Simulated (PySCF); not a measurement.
## C$_{7}$H$_{10}$: NMR shielding calculation

- system: C$_{7}$H$_{10}$
- method: GIAO PBE0/pcSseg-1 NMR shielding, non-relativistic, gas phase (PySCF 2.14.0)

The geometry comes from this level: GFN2-xTB, MD frame at 250 fs, 300 K. It belongs to a series of runs on one base structure; here: MD frame at 250 fs, 300 K. Figures and captions count atoms from 1; the log counts them from 0 in places.

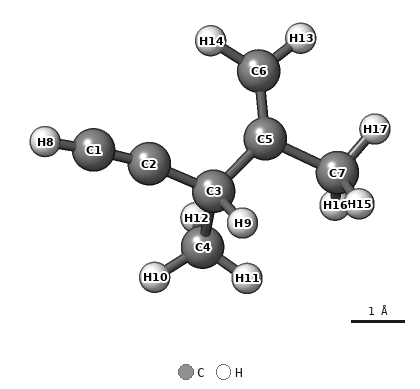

*The structure as given in the input (ball-and-stick view, seen at a tilt; atoms are numbered from 1 in the order of the input).*

Bond lengths as drawn: C–C 1.20 to 1.62 Å and C–H 1.02 to 1.15 Å.

**The input**
```
{"job": {"kind": "nmr", "xc": "PBE0", "basis": "pcSseg-1", "pop": false}, "charge": 0, "multiplicity": 1}
C     -1.727900     2.734000     0.748500
C     -1.292300     1.617200     0.705900
C     -0.968800     0.239300     0.784200
C     -1.921100    -0.662000    -0.159400
C      0.438400    -0.102100     0.474000
C      1.406600     0.660700     0.036500
C      0.751000    -1.626500     0.702900
H     -2.163600     3.660400     0.788700
H     -1.150500    -0.194000     1.838700
H     -2.938300    -0.213900    -0.103000
H     -1.895500    -1.615600     0.255700
H     -1.521400    -0.603700    -1.156100
H      2.399700     0.280200    -0.174000
H      1.315800     1.791100    -0.071200
H      0.495100    -1.946900     1.722100
H      0.246500    -2.281700     0.001700
H      1.852700    -1.761300     0.584000
```

The first line tells a small driver script what to run in PySCF; the rest is the geometry in Å.

Hardware: 1 CPU thread, shared host.

Command:
```bash
OMP_NUM_THREADS=1 python <driver script> task.json out
```

**The program's output**
```
coarse grid: 13808 points
cycle   1  E = -272.1764632129  dE =  7.187e-01  |g| = 4.531e-01  |ddm| = 3.765e+00
cycle   2  E = -272.1824892269  dE = -6.026e-03  |g| = 4.358e-01  |ddm| = 9.826e-01
cycle   3  E = -272.2312538836  dE = -4.876e-02  |g| = 5.860e-02  |ddm| = 4.523e-01
cycle   4  E = -272.2316901193  dE = -4.362e-04  |g| = 4.165e-02  |ddm| = 8.870e-02
cycle   5  E = -272.2320997417  dE = -4.096e-04  |g| = 1.223e-02  |ddm| = 4.480e-02
cycle   6  E = -272.2321328200  dE = -3.308e-05  |g| = 4.118e-03  |ddm| = 1.227e-02
cycle   7  E = -272.2321367422  dE = -3.922e-06  |g| = 1.040e-03  |ddm| = 3.676e-03
final grid: 132176 points
cycle   8  E = -272.2778911509  dE = -4.601e-05  |g| = 7.739e-03  |ddm| = 7.204e-02
cycle   9  E = -272.2778878879  dE =  3.263e-06  |g| = 8.558e-03  |ddm| = 1.675e-02
cycle  10  E = -272.2779065846  dE = -1.870e-05  |g| = 1.546e-03  |ddm| = 9.144e-03
cycle  11  E = -272.2779071567  dE = -5.721e-07  |g| = 3.793e-04  |ddm| = 1.773e-03
cycle  12  E = -272.2779071825  dE = -2.578e-08  |g| = 2.043e-04  |ddm| = 4.509e-04
cycle  13  E = -272.2779071921  dE = -9.576e-09  |g| = 5.649e-05  |ddm| = 1.896e-04
cycle  14  E = -272.2779071929  dE = -7.730e-10  |g| = 1.065e-05  |ddm| = 5.785e-05
```

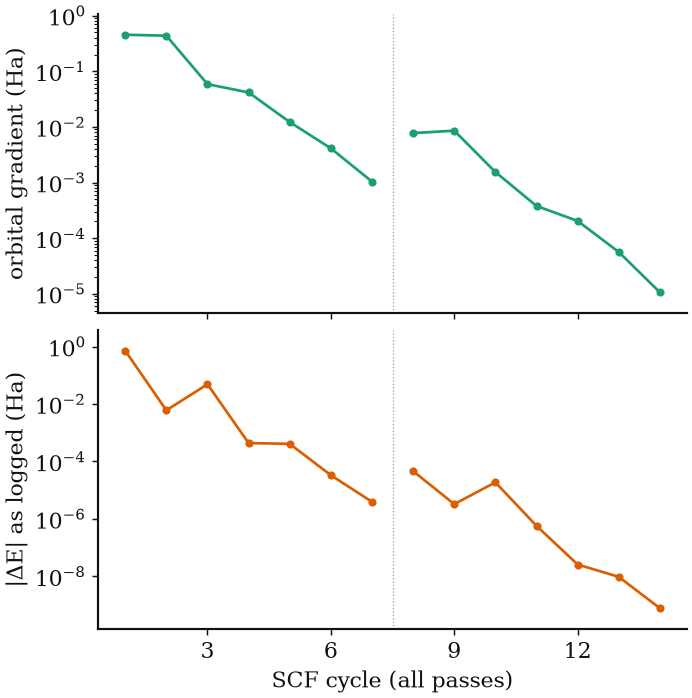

*Convergence of the self-consistent field: orbital gradient and size of the energy change against the SCF cycle. The dotted line marks the change from a coarse to the final integration grid.*

The first 7 cycles use a coarse grid, the final grid takes over at cycle 8, and the field converges after 14 cycles in all.

```
converged SCF energy = -272.2779071929

GIAO shielding tensors (ppm)
atom      isotropic    diamagn.    paramagn.     s11        s22        s33       span
  0 C      105.682     257.824    -152.142     33.414     43.599    240.035    206.622
  1 C       97.505     255.377    -157.872    -10.785      3.861    299.439    310.224
  2 C      148.555     245.439     -96.884    133.531    144.561    167.572     34.040
  3 C      155.274     249.245     -93.971    132.156    151.971    181.695     49.539
  4 C       36.877     261.469    -224.592    -81.600     39.251    152.978    234.578
  5 C       71.004     253.128    -182.124    -22.473     87.678    147.807    170.280
  6 C      153.247     246.870     -93.623    126.845    148.514    184.383     57.538
  7 H       30.611      35.521      -4.910     25.510     25.660     40.663     15.153
  8 H       27.157      28.531      -1.374     22.952     27.021     31.499      8.547
  9 H       29.508      28.532       0.976     25.349     28.338     34.837      9.488
 10 H       30.709      32.067      -1.359     26.103     30.416     35.606      9.503
 11 H       30.710      30.662       0.048     27.764     29.396     34.969      7.205
 12 H       26.275      31.186      -4.911     24.371     24.458     29.995      5.624
 13 H       25.389      29.578      -4.189     22.781     24.127     29.259      6.478
 14 H       29.966      29.244       0.722     26.355     28.414     35.128      8.773
 15 H       29.544      30.467      -0.922     25.302     29.609     33.722      8.420
 16 H       29.294      29.548      -0.254     25.109     28.245     34.527      9.418
```

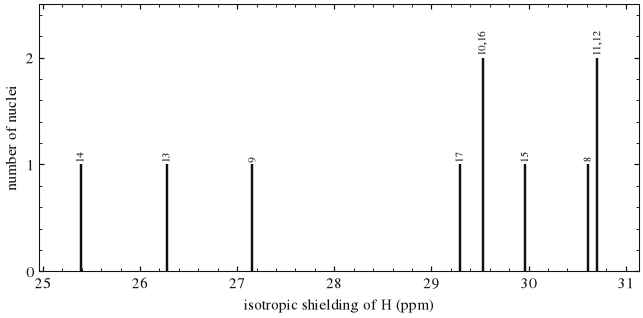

*Isotropic shieldings of the hydrogen nuclei in this fixed geometry, labelled by atom number; shielding grows to the right, so chemical shift grows to the left.*

The least shielded is H14 (25.4 ppm), the most shielded H12 (30.7 ppm).

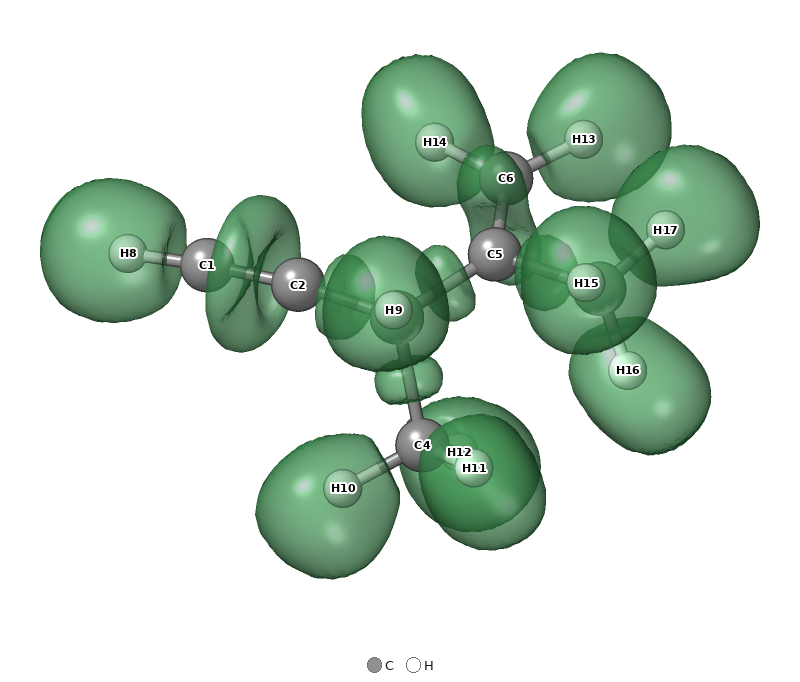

*Isosurface of the ELF at 0.8 (green), seen at a tilt. Core shells and regions of very low density are left out.*

The ELF exceeds this value in six regions between bonded C–C atoms (shared pairs) and ten regions around hydrogen nuclei. Profiles from the grid: C–C (1.20 Å): the ELF peaks at about 0.85 between the atoms (a multiple bond by its length, whose ELF region spreads away from the axis). C–H (1.02 Å): the ELF climbs to about 1 towards the hydrogen, as it does in any bond to H (a covalent bond by its length).

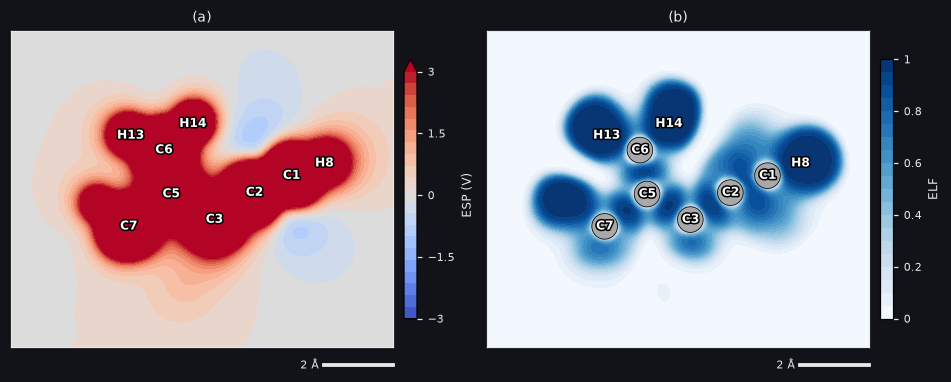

*(a) molecular electrostatic potential; (b) electron localisation function on the plane of atoms C5, C6 and H14. Grey discs, where drawn, cover atomic cores.*

C–C (1.20 Å): the ELF peaks at about 0.85 between the atoms (a double or triple bond). C–H (1.02 Å): the ELF climbs to about 1 towards the hydrogen (a covalent bond by its length). C–C (1.31 Å): the ELF peaks at about 0.90 between the atoms (a double or triple bond).

**Key numbers**

- outcome: converged
- total energy: −272.277907 hartree
- HOMO: −7.24 eV
- LUMO: 0.45 eV
- dipole moment: 1.01 D
- isotropic shielding, C: 36.9 to 155.3 ppm
- isotropic shielding, H: 25.4 to 30.7 ppm
- wall time: 74 s
- peak memory: 0.76 GiB

Hardware used: one thread of Intel Xeon at 2.5 GHz. The machine was shared with other jobs.
